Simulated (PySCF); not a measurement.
**NMR shielding calculation, with input and output: B4SiH12**

The run: NMR shielding calculation of B4SiH12 (arachno-B4H10 (SiH3 for H, site b on B)). Method and program: GIAO PBE0/pcSseg-1 NMR shielding, non-relativistic, gas phase (PySCF 2.14.0).

The geometry comes from this level: GFN2-xTB. Figures and captions count atoms from 1; the log counts them from 0 in places.

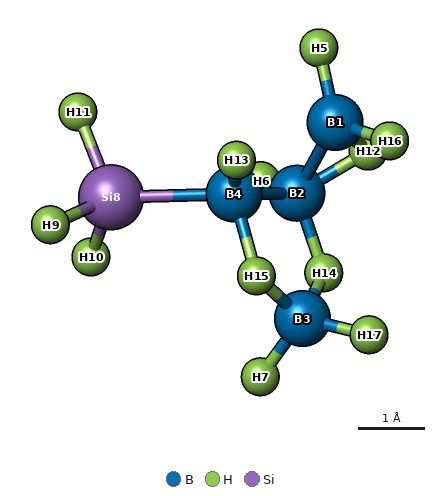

**Figure 1.** The structure (ball-and-stick view, seen at a tilt; atoms are numbered from 1 in the order of the input). Bond lengths as drawn: B–B 1.73 to 1.78 Å, B–H 1.18 to 1.39 Å, B–Si 1.98 Å and H–Si 1.47 to 1.48 Å.

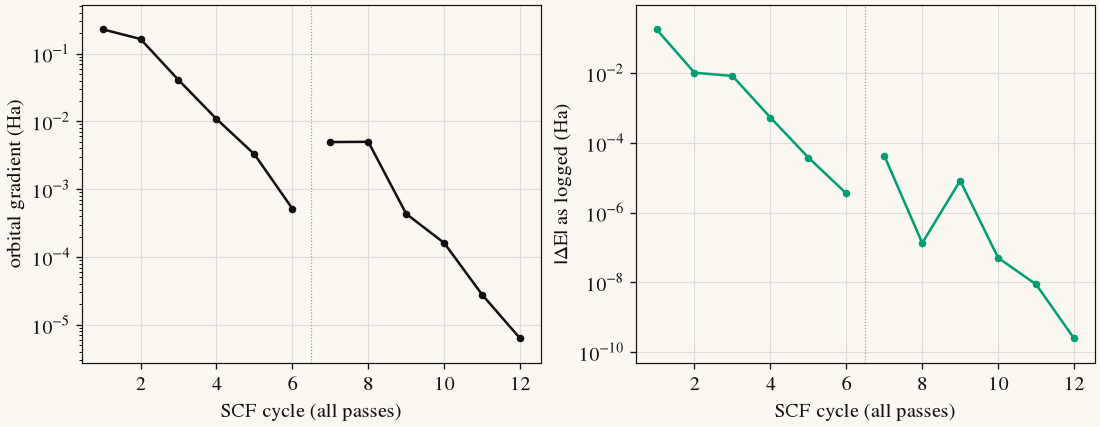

**Figure 2.** Convergence of the self-consistent field: orbital gradient and size of the energy change against the SCF cycle. The dotted line marks the change from a coarse to the final integration grid. The first 6 cycles use a coarse grid, the final grid takes over at cycle 7, and the field converges after 12 cycles in all.

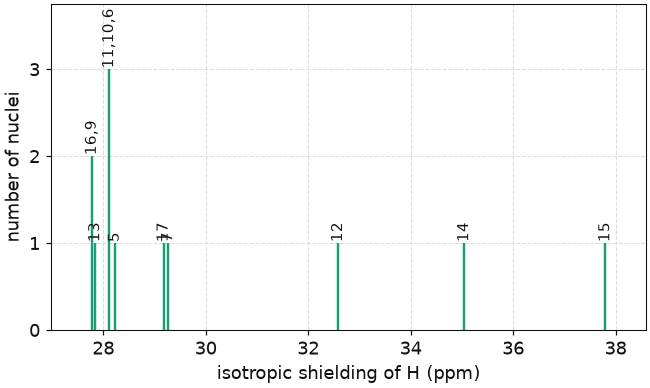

**Figure 3.** Isotropic shieldings of the hydrogen nuclei in this fixed geometry, labelled by atom number; shielding grows to the right, so chemical shift grows to the left. The least shielded is H16 (27.8 ppm), the most shielded H15 (37.8 ppm).

The input that produced these results follows, with the program's output.

## Input
```
{"job": {"kind": "nmr", "xc": "PBE0", "basis": "pcSseg-1", "pop": false}, "charge": 0, "multiplicity": 1}
B     -0.683591     1.106596     1.345643
B     -0.832177    -0.486048     0.675444
B     -1.154084    -0.039785    -1.446626
B      0.490926     0.473373    -0.035881
H     -0.151426     1.236493     2.386456
H     -0.574493    -1.547583     1.114689
H     -0.948357    -0.885324    -2.239006
Si     2.012346    -0.782302    -0.207256
H      3.055331    -0.301045    -1.136182
H      1.693185    -2.131390    -0.709919
H      2.721143    -1.018715     1.062711
H     -1.636552     0.098600     1.462512
H      0.927786     1.573249     0.069500
H     -1.564296    -0.668018    -0.369246
H     -0.074561     0.598663    -1.261904
H     -1.292322     2.036613     0.960704
H     -1.995846     0.748633    -1.681538
```

The first line tells a small driver script what to run in PySCF; the rest is the geometry in Å.

Launched with:
```bash
OMP_NUM_THREADS=1 python <driver script> task.json out
```

## Log
```
coarse grid: 13408 points
cycle   1  E = -395.6879290697  dE =  1.808e-01  |g| = 2.277e-01  |ddm| = 3.424e+00
cycle   2  E = -395.6981920335  dE = -1.026e-02  |g| = 1.636e-01  |ddm| = 5.527e-01
cycle   3  E = -395.7064832250  dE = -8.291e-03  |g| = 4.076e-02  |ddm| = 2.549e-01
cycle   4  E = -395.7070162401  dE = -5.330e-04  |g| = 1.087e-02  |ddm| = 7.032e-02
cycle   5  E = -395.7070541069  dE = -3.787e-05  |g| = 3.275e-03  |ddm| = 1.695e-02
cycle   6  E = -395.7070576438  dE = -3.537e-06  |g| = 5.173e-04  |ddm| = 4.737e-03
final grid: 121224 points
cycle   7  E = -395.7325181161  dE = -4.297e-05  |g| = 4.952e-03  |ddm| = 3.793e-02
cycle   8  E = -395.7325182495  dE = -1.334e-07  |g| = 4.992e-03  |ddm| = 1.263e-02
cycle   9  E = -395.7325264989  dE = -8.249e-06  |g| = 4.328e-04  |ddm| = 6.915e-03
cycle  10  E = -395.7325265492  dE = -5.027e-08  |g| = 1.610e-04  |ddm| = 7.403e-04
cycle  11  E = -395.7325265579  dE = -8.693e-09  |g| = 2.783e-05  |ddm| = 2.024e-04
cycle  12  E = -395.7325265581  dE = -2.453e-10  |g| = 6.304e-06  |ddm| = 6.932e-05
converged SCF energy = -395.7325265581

GIAO shielding tensors (ppm)
atom      isotropic    diamagn.    paramagn.     s11        s22        s33       span
  0 B       93.744     196.703    -102.959     62.614     85.785    132.834     70.220
  1 B      115.876     200.967     -85.091     95.670    118.818    133.141     37.470
  2 B      116.717     197.789     -81.072     97.541    113.516    139.095     41.553
  3 B      138.798     208.255     -69.457     95.450    134.750    186.193     90.743
  4 H       28.225      30.139      -1.914     24.495     27.362     32.817      8.321
  5 H       28.146      30.725      -2.580     24.847     27.758     31.831      6.984
  6 H       29.265      30.771      -1.506     26.415     27.330     34.049      7.633
  7 Si     440.478     880.303    -439.825    413.457    422.573    485.405     71.949
  8 H       27.785      28.517      -0.732     24.000     25.527     33.828      9.829
  9 H       28.114      28.766      -0.652     24.346     26.786     33.210      8.863
 10 H       28.077      28.718      -0.640     24.706     25.612     33.914      9.208
 11 H       32.580      29.149       3.431     27.541     33.741     36.456      8.915
 12 H       27.841      31.550      -3.709     26.169     27.909     29.445      3.276
 13 H       35.043      33.646       1.397     30.436     33.734     40.957     10.522
 14 H       37.797      36.591       1.207     32.965     35.535     44.892     11.927
 15 H       27.767      30.214      -2.447     24.452     27.217     31.631      7.179
 16 H       29.176      30.291      -1.114     26.787     27.323     33.419      6.632
```

## Summary

- outcome: converged
- total energy: −395.732527 hartree
- HOMO: −8.59 eV
- LUMO: −1.05 eV
- dipole moment: 1.38 D
- isotropic shielding, B: 93.7 to 138.8 ppm
- isotropic shielding, H: 27.8 to 37.8 ppm
- isotropic shielding, Si: 440.5 ppm
- hardware: 1 CPU thread, shared host
- wall time: 11 s
- peak memory: 0.73 GiB

Hardware: one thread of Arm Neoverse V2. The machine was shared with other jobs.
